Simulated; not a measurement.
# Atomic motion in the optical modes of Hf₂CF₂

A single layer of Hf₂CF₂ with a hexagonal cell, 5.1 Å from its lowest to its highest nuclei; a = 3.235 Å in the plane. Drawn are two of the zone-centre modes. The arrows give direction and relative size of each atom's displacement. Modes computed with PBEsol by linear response (a plane-wave cutoff of 420 eV and 12 × 12 × 1 k-points).

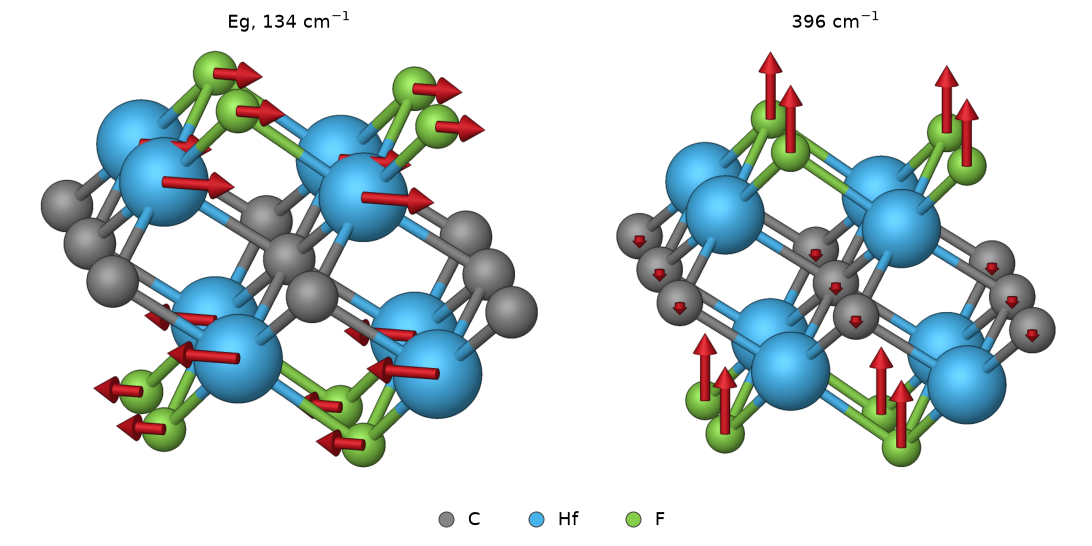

The Eg mode at 134 cm⁻¹ is twofold, so the motion can also point elsewhere; in it only Hf and F atoms move. The mode at 396 cm⁻¹: F has 90 % of the kinetic energy.

Measured cost: 2.9 min on 4 threads of Arm Neoverse V2, shared host (DFPT phonons, PBEsol, Hf2CF2, 5 atoms, k-mesh 12×12×1, cutoff 420 eV).
